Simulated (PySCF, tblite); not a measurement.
# C₄H₅BrCl radical: geometry, infrared bands and EPR parameters

Aim: predict the infrared bands and EPR parameters of C₄H₅BrCl radical (`[CH2][C@H](Br)C(=C)Cl`).

Computed with tblite 0.8.0 and PySCF 2.14.0, with density-fitted response routines of our own, on a single molecule in the gas phase. Atoms are numbered from 0 throughout.

## Step 1: The starting structure

11 atoms, charge 0, multiplicity 2; geometry from: force field or distance geometry start.

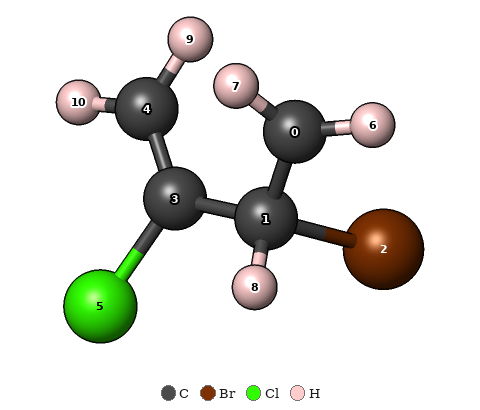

The starting geometry (carbon dark grey, bromine brown, chlorine green, hydrogen pink), atoms numbered.

## Step 2: Relaxing the molecule with GFN2-xTB

Job settings and geometry (Å):

```
{"job": {"kind": "relax", "xc": "GFN2-xTB", "basis": "xTB"}, "charge": 0, "multiplicity": 2}
C     -1.369400     0.656500    -0.467100
C     -0.701200    -0.563900     0.031200
Br    -1.269500    -0.852700     1.891400
C      0.809300    -0.502600     0.031000
C      1.574800     0.578800     0.207800
Cl     1.597100    -2.033600    -0.251300
H     -2.398600     0.887800    -0.182700
H     -0.968600     1.188300    -1.321600
H     -1.062100    -1.433200    -0.522600
H      1.137000     1.556600     0.387600
H      2.656800     0.520700     0.170400
```

Started as:

```sh
OMP_NUM_THREADS=1 python probes_run.py task.json out
```

One launch serves the whole session: the jobs run in the order shown.

What it wrote:

```text
step      E/eV     max force
  0    -534.15220    1.057
  1    -534.18461    0.557
  2    -534.20663    0.472
  3    -534.21771    0.369
  4    -534.23232    0.286
  5    -534.23797    0.277
  6    -534.24422    0.273
  7    -534.24968    0.267
  8    -534.25596    0.306
  9    -534.26437    0.317
 10    -534.27622    0.347
 11    -534.29382    0.477
 12    -534.32327    0.581
 13    -534.37261    0.838
 14    -534.42881    0.921
 15    -534.40502    2.255
 16    -534.55586    0.812
 17    -534.64065    0.732
 18    -534.73832    0.829
 19    -534.77391    0.595
 20    -534.84126    0.488
 21    -534.86019    0.614
 22    -534.88687    0.540
 23    -534.90574    0.417
 24    -534.92165    0.313
 25    -534.93068    0.287
 26    -534.93746    0.280
 27    -534.94302    0.232
 28    -534.94667    0.229
 29    -534.94934    0.180
 30    -534.95225    0.142
 31    -534.95527    0.146
 32    -534.95723    0.100
 33    -534.95802    0.076
 34    -534.95845    0.060
 35    -534.95897    0.058
 36    -534.95947    0.055
 37    -534.95976    0.035
 38    -534.95991    0.037
 39    -534.96009    0.037
 40    -534.96040    0.065
 41    -534.96082    0.074
 42    -534.96118    0.048
 43    -534.96139    0.040
 44    -534.96153    0.034
 45    -534.96171    0.048
 46    -534.96197    0.054
 47    -534.96224    0.052
 48    -534.96246    0.039
 49    -534.96263    0.036
 50    -534.96279    0.043
 51    -534.96294    0.033
 52    -534.96308    0.034
 53    -534.96323    0.043
 54    -534.96346    0.064
 55    -534.96383    0.095
 56    -534.96439    0.109
 57    -534.96513    0.093
 58    -534.96597    0.081
 59    -534.96684    0.087
 60    -534.96795    0.114
 61    -534.97035    0.192
 62    -534.97250    0.472
 63    -534.97787    0.485
 64    -534.98791    0.519
 65    -534.98696    0.981
 66    -534.99499    0.920
 67    -534.96907    1.513
 68    -535.02401    0.592
 69    -535.02960    0.717
 70    -535.04404    0.394
 71    -535.05582    0.446
 72    -535.07065    1.140
 73    -535.09040    0.706
 74    -535.11657    0.586
 75    -535.06183    1.336
 76    -535.13744    0.471
 77    -535.14580    0.321
 78    -535.15457    0.137
 79    -535.15605    0.126
 80    -535.15787    0.123
 81    -535.16110    0.133
 82    -535.16426    0.121
 83    -535.16814    0.113
 84    -535.17084    0.129
 85    -535.17221    0.089
 86    -535.17311    0.096
 87    -535.17445    0.102
 88    -535.17633    0.137
 89    -535.17859    0.175
 90    -535.18061    0.134
 91    -535.18220    0.108
 92    -535.18368    0.117
 93    -535.18541    0.162
 94    -535.18709    0.134
 95    -535.18835    0.087
 96    -535.18928    0.100
 97    -535.19024    0.159
 98    -535.19157    0.192
 99    -535.19319    0.160
100    -535.19446    0.076
101    -535.19499    0.047
102    -535.19513    0.030
103    -535.19517    0.016
104    -535.19519    0.012
105    -535.19521    0.016
106    -535.19523    0.022
107    -535.19525    0.019
108    -535.19528    0.016
109    -535.19531    0.020
110    -535.19537    0.044
111    -535.19547    0.075
112    -535.19569    0.106
113    -535.19612    0.129
114    -535.19672    0.110
115    -535.19710    0.051
116    -535.19730    0.016
117    -535.19733    0.009
```

Along the way: (not every step is listed)

| step | energy from step 0 (eV) | largest force (eV/Å) |
| --- | --- | --- |
| 0 | 0.0000 | 1.0572 |
| 1 | -0.0324 | 0.5568 |
| 2 | -0.0544 | 0.4723 |
| 3 | -0.0655 | 0.3685 |
| 4 | -0.0801 | 0.2863 |
| 5 | -0.0858 | 0.2766 |
| 6 | -0.0920 | 0.2730 |
| 7 | -0.0975 | 0.2665 |
| 8 | -0.1038 | 0.3057 |
| 18 | -0.5861 | 0.8291 |
| 28 | -0.7945 | 0.2294 |
| 38 | -0.8077 | 0.0366 |
| 48 | -0.8103 | 0.0391 |
| 58 | -0.8138 | 0.0805 |
| 68 | -0.8718 | 0.5922 |
| 78 | -1.0024 | 0.1372 |
| 88 | -1.0241 | 0.1373 |
| 98 | -1.0394 | 0.1922 |
| 108 | -1.0431 | 0.0163 |
| 112 | -1.0435 | 0.1063 |
| 113 | -1.0439 | 0.1293 |
| 114 | -1.0445 | 0.1105 |
| 115 | -1.0449 | 0.0515 |
| 116 | -1.0451 | 0.0158 |
| 117 | -1.0451 | 0.0085 |

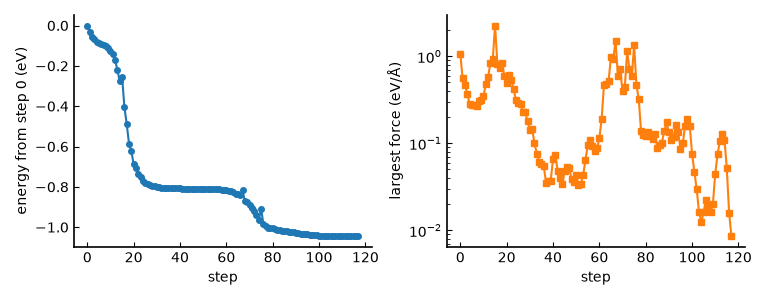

Energy and force, step by step.

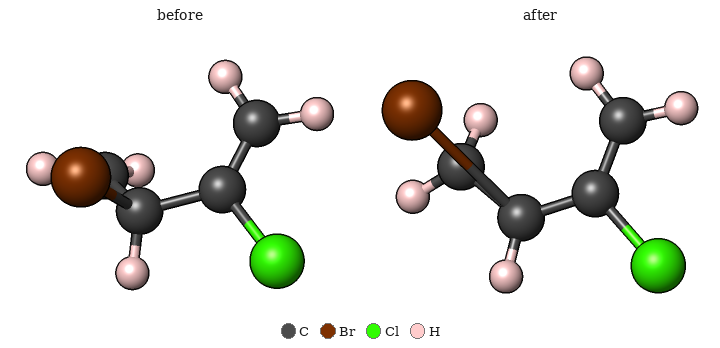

The geometry before (left) and after (right).

Close pairs (by a distance rule), those that changed most:

| bond | before (Å) | after (Å) | change (Å) |
| --- | --- | --- | --- |
| C1–Br2 | 1.966 | 2.896 | +0.930 |
| C0–Br2 | 2.802 | 2.050 | -0.752 |
| C1–C3 | 1.512 | 1.394 | -0.117 |
| C0–C1 | 1.478 | 1.451 | -0.027 |
| C3–C4 | 1.337 | 1.361 | +0.025 |
| C1–H8 | 1.092 | 1.079 | -0.013 |
| C4–H9 | 1.086 | 1.074 | -0.012 |
| C4–H10 | 1.084 | 1.073 | -0.011 |

The final coordinates are the input of the step that follows.

## Step 3: Vibrational analysis with GFN2-xTB

Job settings and geometry (Å):

```
{"job": {"kind": "ir", "xc": "GFN2-xTB", "basis": "xTB"}, "charge": 0, "multiplicity": 2}
C     -1.411004     0.418558    -0.045525
C     -0.509170    -0.659240    -0.406266
Br    -1.727809     0.440109     1.979995
C      0.878560    -0.578278    -0.298114
C      1.602090     0.471756     0.178465
Cl     1.754891    -1.985424    -0.833898
H     -2.411664     0.294375    -0.447436
H     -1.022990     1.414968    -0.234487
H     -0.943549    -1.603301    -0.695522
H      1.122489     1.358919     0.548083
H      2.673579     0.430229     0.228741
```

What it wrote:

```text
mode    cm-1     km/mol
  1      46.7      3.08
  2      63.3      2.44
  3     214.7      4.93
  4     255.7      0.36
  5     354.0      7.23
  6     391.6      9.14
  7     441.0      2.59
  8     468.4      2.33
  9     517.5      0.64
 10     675.8      2.91
 11     728.4     17.18
 12     791.5     18.90
 13     874.7      0.31
 14     981.1     15.38
 15    1080.1      3.92
 16    1127.6      1.58
 17    1144.3     96.05
 18    1197.1      5.88
 19    1335.9     36.18
 20    1398.7     17.28
 21    1428.3      8.13
 22    1474.1     25.52
 23    3018.5      0.94
 24    3035.6      0.32
 25    3104.2      3.38
 26    3131.5      6.28
 27    3171.2     14.31
```

Which atoms move in the most intense modes:

| cm⁻¹ | km/mol | atoms |
| --- | --- | --- |
| 728 | 17.2 | H8 47 %, C1 31 % |
| 792 | 18.9 | H10 42 %, H9 26 %, C4 23 % |
| 981 | 15.4 | C1 20 %, H10 19 %, C4 15 %, H7 15 % |
| 1144 | 96.0 | H6 58 %, H7 13 % |
| 1336 | 36.2 | H9 26 %, H10 23 %, H8 18 %, C3 14 % |
| 1399 | 17.3 | C1 35 %, C3 26 %, H10 13 %, H6 11 % |
| 1474 | 25.5 | C4 38 %, C3 36 %, H9 12 %, H10 10 % |
| 3171 | 14.3 | H10 63 %, H9 27 % |

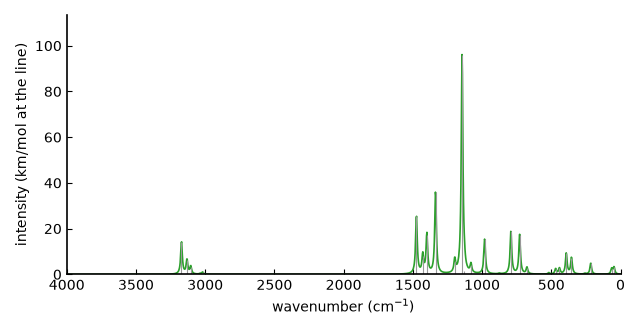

The infrared spectrum from these modes, unscaled. Lines are broadened to a width of 14 cm⁻¹ (Lorentzian).

The optimised geometry no longer has the bonds of the starting formula, so what follows describes that rearranged structure.

## Step 4: EPR parameters: B3LYP/def2-TZVP-core+pcH-1

Settings changed since step 3:

```diff
@@ -1,2 +1,2 @@
-{"job": {"kind": "ir", "xc": "GFN2-xTB", "basis": "xTB"}, "charge": 0, "multiplicity": 2}
+{"job": {"kind": "epr", "basis": "pcH-1"}, "charge": 0, "multiplicity": 2}
 C     -1.411004     0.418558    -0.045525
```

Method: UKS B3LYP, def2-TZVP-core on Br, pcH-1 on C Cl H, non-relativistic, mean-field spin-orbit, GIAO.

What it wrote:

```text
UKS, coarse grid
  cycle   1  E = -3189.74263425  |g| = 1.57e+00
  cycle   2  E = -3189.75578641  |g| = 5.29e-01
  cycle   3  E = -3189.76243657  |g| = 3.17e-01
  cycle   4  E = -3189.78909010  |g| = 1.12e-01
  cycle   5  E = -3189.79546507  |g| = 1.88e-02
  cycle   6  E = -3189.79564251  |g| = 8.82e-03
  cycle   7  E = -3189.79570208  |g| = 3.67e-03
  cycle   8  E = -3189.79572015  |g| = 1.84e-03
  cycle   9  E = -3189.79572558  |g| = 6.18e-04
UKS, final grid
  cycle   1  E = -3189.79569434  |g| = 4.47e-04
  cycle   2  E = -3189.79569433  |g| = 5.54e-04
  cycle   3  E = -3189.79569447  |g| = 7.89e-05
  cycle   4  E = -3189.79569448  |g| = 7.24e-05
  cycle   5  E = -3189.79569449  |g| = 2.23e-05
E = -3189.79569449 Eh   <S^2> = 0.7778 (exact 0.7500)
g shifts (ppm)      1          2          3
  rmc          -164       -164       -164
  gc              1         57         37
  oz_so         -18       1855      30435
  total        -180       1748      30309
hyperfine (MHz)  atom isotope    a_iso     a_fc   dipolar eigenvalues
    0   13C     -10.49     -10.18     -4.88      1.14      3.74
    1   13C      57.13      56.88    -52.66    -50.79    103.46
    2  79Br      94.25      72.26   -117.56   -111.97    229.53
    3   13C     -52.72     -52.63    -29.76     12.19     17.57
    4   13C      47.44      47.53    -45.51    -43.88     89.40
    5  35Cl      -1.78      -1.85     -7.09      1.87      5.22
    6    1H      11.33      11.46     -3.84     -2.03      5.86
    7    1H      19.20      19.28     -2.78     -2.42      5.21
    8    1H     -41.97     -42.03    -24.76     -0.86     25.62
    9    1H     -34.91     -34.93    -18.95     -1.45     20.40
   10    1H     -37.08     -37.07    -22.04     -0.63     22.67
```

It took 4.7 min on 1 thread of AMD EPYC, shared host; peak memory 1.1 GiB.

Principal g values 2.00214, 2.00407, 2.03263; g(iso) = 2.01294, against 2.00232 for a free electron.

Hyperfine couplings, nucleus by nucleus at this fixed geometry (no averaging over rotations):

| nuclei | isotope | a(iso) (MHz) | a(iso) (G, at g = 2.0023) | largest dipolar term (MHz) |
| --- | --- | --- | --- | --- |
| Br2 | 79Br | 94.3 | 33.6 | 229.5 |
| C1 | 13C | 57.1 | 20.4 | 103.5 |
| C3 | 13C | -52.7 | -18.8 | -29.8 |
| C4 | 13C | 47.4 | 16.9 | 89.4 |
| H8 | 1H | -42.0 | -15.0 | 25.6 |
| H10 | 1H | -37.1 | -13.2 | 22.7 |
| H9 | 1H | -34.9 | -12.5 | 20.4 |
| H7 | 1H | 19.2 | 6.9 | 5.2 |
| H6 | 1H | 11.3 | 4.0 | 5.9 |
| C0 | 13C | -10.5 | -3.7 | -4.9 |
| Cl5 | 35Cl | -1.8 | -0.6 | -7.1 |

Mulliken spin populations:

| atom | value (e) |
| --- | --- |
| C0 | -0.06 |
| C1 | 0.65 |
| Br2 | 0.13 |
| C3 | -0.24 |
| C4 | 0.60 |
| Cl5 | -0.01 |
| H6 | 0.00 |
| H7 | 0.01 |
| H8 | -0.03 |
| H9 | -0.02 |
| H10 | -0.03 |

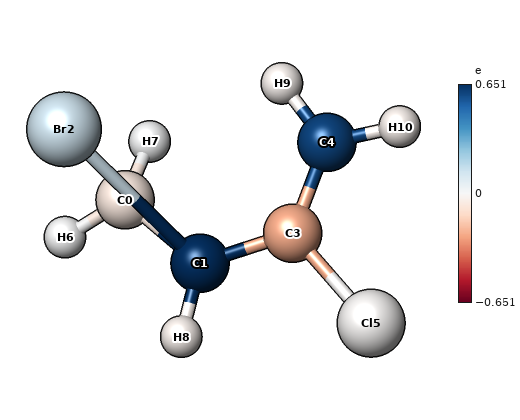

Mulliken spin populations, as colours on the atoms.

Orbitals, density, ELF and potential are computed afterwards from the orbital file.

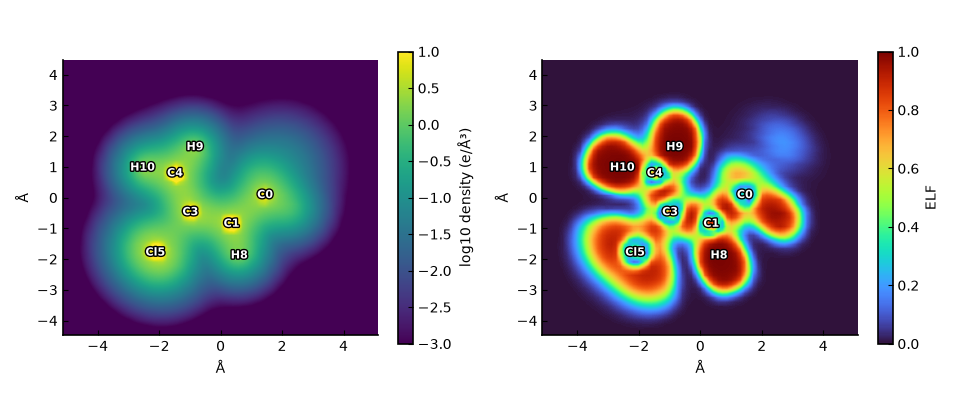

Density (left) and ELF (right) in a plane through or near 8 of the atoms.

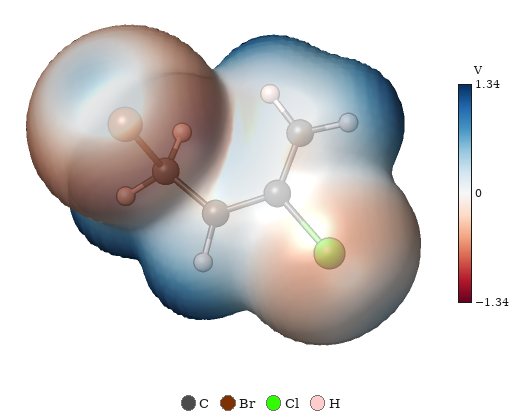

The potential that a unit positive charge feels on the 0.002 e/bohr³ surface, from -0.66 V near Br2 to 1.34 V near H7.

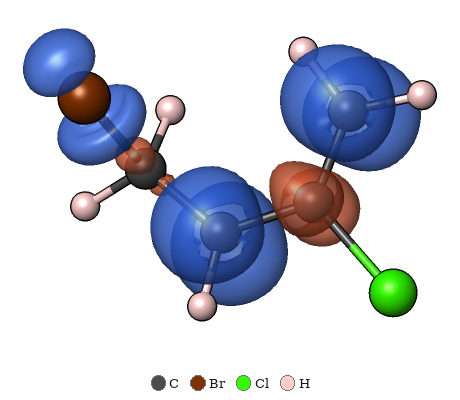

Spin density at ±0.03 e/Å³ (alpha excess blue, beta excess red).

## Step 5: Summary of results

```
                                 quantity                  value
strongest single infrared mode (GFN2-xTB)   1144 cm⁻¹, 96 km/mol
             zero-point energy (GFN2-xTB)          46.4 kcal/mol
                           g(iso) (B3LYP)                2.01294
                                     ⟨S²⟩     0.778 (exact 0.75)
                           largest a(iso)  79Br on Br2, 94.3 MHz
    surface potential, least and greatest     -0.66 V and 1.34 V
```

**Reading.** The optimisation took 117 steps and gained 1.045 eV; among the close pairs (by a distance rule), C1–Br2 changed most, from 1.966 to 2.896 Å. All 27 modes are real, so the xTB geometry is a minimum. The strongest single mode, at 1144 cm⁻¹, moves mainly H6. Unscaled tight-binding wavenumbers are off by several per cent, some by more. Its intensities can rank the bands wrongly. The structure rearranged or came apart on optimisation; the results belong to the end geometry, not to the formula as drawn. The largest spin populations lie on C1 (0.65 e), C4 (0.60 e). The isotropic g lies 10.6 ppt above the free-electron value. The hyperfine terms hold no scalar relativity, which the heavier nuclei need.
